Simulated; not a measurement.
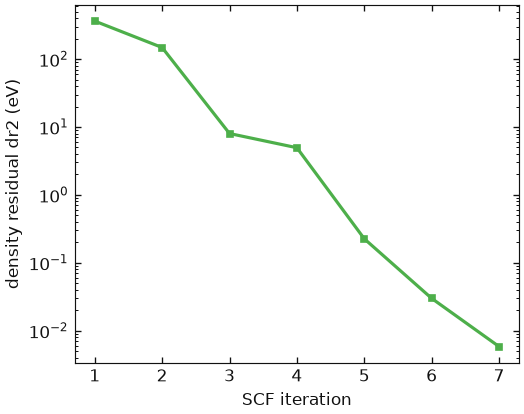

The plot shows the SCF iterations of a calculation: density residual dr2.

Zn2CdO3 (6 atoms in the cell), run with an electronic-structure code.

```
crystal:
  lattice:
    - [3.3584878006, 0.0, 0.0]
    - [-1.6792439003, 2.9085357537, 0.0]
    - [0.0, 0.0, 8.417297088]
  atoms:
    - { symbol: Zn, position: [0.6666666667, 0.3333333333, 0.3454620057] }
    - { symbol: Zn, position: [0.3333333333, 0.6666666667, 0.6562970484] }
    - { symbol: Cd, position: [0.0, 0.0, 0.0065746152] }
    - { symbol: O, position: [0.0, 0.0, 0.27055351] }
    - { symbol: O, position: [0.6666666667, 0.3333333333, 0.5814650797] }
    - { symbol: O, position: [0.3333333333, 0.6666666667, 0.8896477412] }
basis:
  ecutwfc: 420
kpoints:
  mp_grid: { grid: [12, 12, 4] }
hamiltonian:
  xc: pbe
  pseudopotentials: { kind: paw_fr }
scf:
  occupations: { method: gaussian, width: 0.01 }
  initial_density: { chi_scale: 0.3 }
  mixing: { preconditioner: ldos }
output:
  forces: true
  eigenvalues: true
  stress: true
magnetization:
  noncollinear: true
  spin_orbit: true
```

Command:
```bash
dft run input.yaml --threads 1 --pin off --max-ram 2560MiB --backend cpu --events-out ev --progress --plain --runs-dir out
```

Q: Was self-consistency reached?

A: It did not finish: the time limit cut it off after 7 iterations. The residual is still falling at the last step (down to 6 × 10⁻³).

Q: What is the residual at the start and at the end?

A: It starts near 400 and ends near 6 × 10⁻³ eV.

The run behind this (6 atoms in its input) was stopped at its time limit after 3.2 min of wall time on one thread of AMD EPYC (Zen 3), with a peak memory of 1 GiB. The host was shared, and the program was a development build.
